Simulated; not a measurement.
## C₃H₄F₂Si: single-point calculation

- system: C₃H₄F₂Si, multiplicity 3, SMILES C=C=C(F)[SiH2]F
- method: UKS BLYP/aug-cc-pVDZ

The geometry comes from this level: PBE0-D4/def2-TZVP.

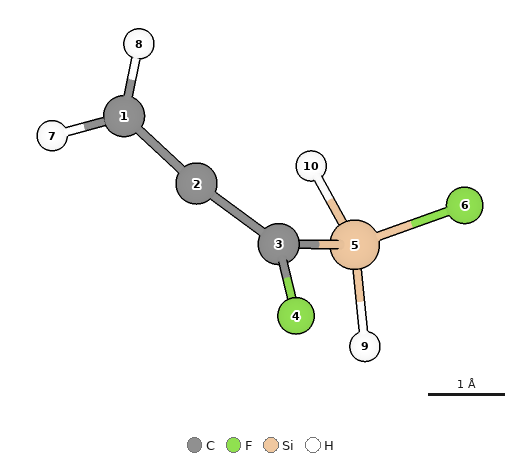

*The structure (ball-and-stick view, seen at an oblique angle; atoms are numbered from 1 in the order of the input).*

**Input file**
```yaml
crystal:
  periodic: [false, false, false]
  atoms:
    - {symbol: C, position_ang: [-1.221705, -1.655296, 0.825760]}
    - {symbol: C, position_ang: [-0.157544, -0.964409, 0.491004]}
    - {symbol: C, position_ang: [0.823047, -0.085699, 0.134328]}
    - {symbol: F, position_ang: [2.110191, -0.456873, 0.366927]}
    - {symbol: Si, position_ang: [0.531067, 1.408273, -0.791445]}
    - {symbol: F, position_ang: [0.866307, 2.666326, 0.120876]}
    - {symbol: H, position_ang: [-1.556158, -2.417140, 0.194511]}
    - {symbol: H, position_ang: [-1.672425, -1.480289, 1.800277]}
    - {symbol: H, position_ang: [1.390454, 1.476360, -1.967316]}
    - {symbol: H, position_ang: [-0.960170, 1.484903, -1.038455]}
basis:
  gaussian: {orbitals: aug-cc-pVDZ}
magnetization: {spin_polarized: true, initial_magnetization: 2}
hamiltonian: {xc: {name: BLYP}}
scf: {max_iter: 3}
output: {forces: true}
```

Command:
```bash
dft run in.yaml --threads 4 --pin off --events-out ev --progress --plain --max-ram 10444MiB
```

**What the program printed**
```
Error: invalid value for `basis.gaussian`: such a run doesn't read scf.max_iter; remove what it names
```

**Outcome**

| quantity | value |
| --- | --- |
| outcome | refused by the program |
| hardware | 4 threads of Arm Neoverse V1, 23 GiB of memory available, shared host |

A setting was made wrong on purpose: key. The program refused the input: “invalid value for `basis.gaussian`: such a run doesn't read scf.max_iter; remove what it names”

Cost: the run behind this (10 atoms in its input) lasted 0.05 s of wall time on 4 threads of Arm Neoverse V1. The machine was shared, so the time is rough. The program was a development build.
